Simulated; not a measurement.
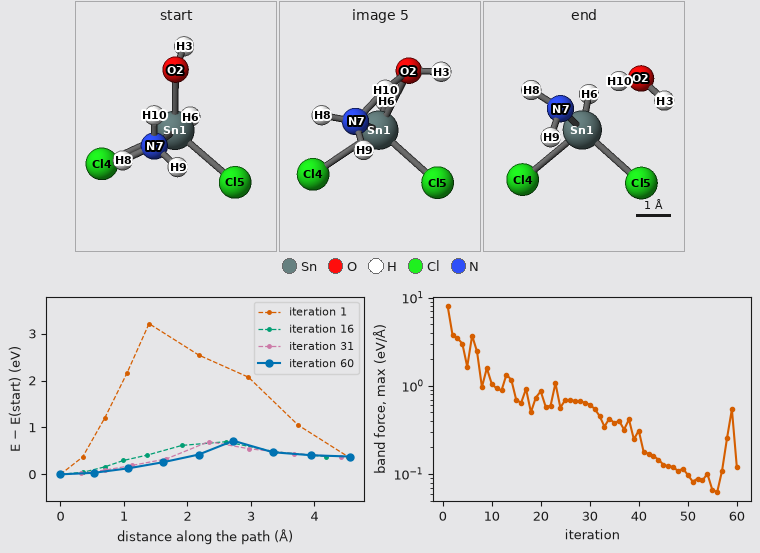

A search for the minimum-energy path of SnNH5OCl2 by the nudged elastic band. Images are numbered from 0 (start) to 8 (end). The plot follows the band through its iterations. The picture is a ball-and-stick view, seen from a free direction.

Computed with RKS revPBE-D4/def2-SVP. Run with 7 movable images; climbing image; force threshold 0.03 eV/Å; iteration limit 60; optimiser FIRE; starting path through a guess of the saddle point.

Q: Judge this run.

A: The result isn't final. The band hadn't converged when the run stopped after 60 iterations. The largest component of the band force went from 8.1 to 0.12 eV/Å. The barrier read from it is provisional, though the highest image hardly moved in the last two iterations. The first iteration put the highest image at 3.21 eV. The highest point, image 5, lies 0.72 eV above the start and 0.34 eV above the end; the end is at +0.38 eV relative to the start.

Time and hardware: the revPBE-D4/def2-SVP path search behind this (10 atoms in its input) lasted 13 min of wall time on 4 threads of Intel Xeon Platinum 8259CL (Skylake/Cascade Lake), with a peak memory of 0.21 GiB. The host was shared with other jobs. The program was a development build.
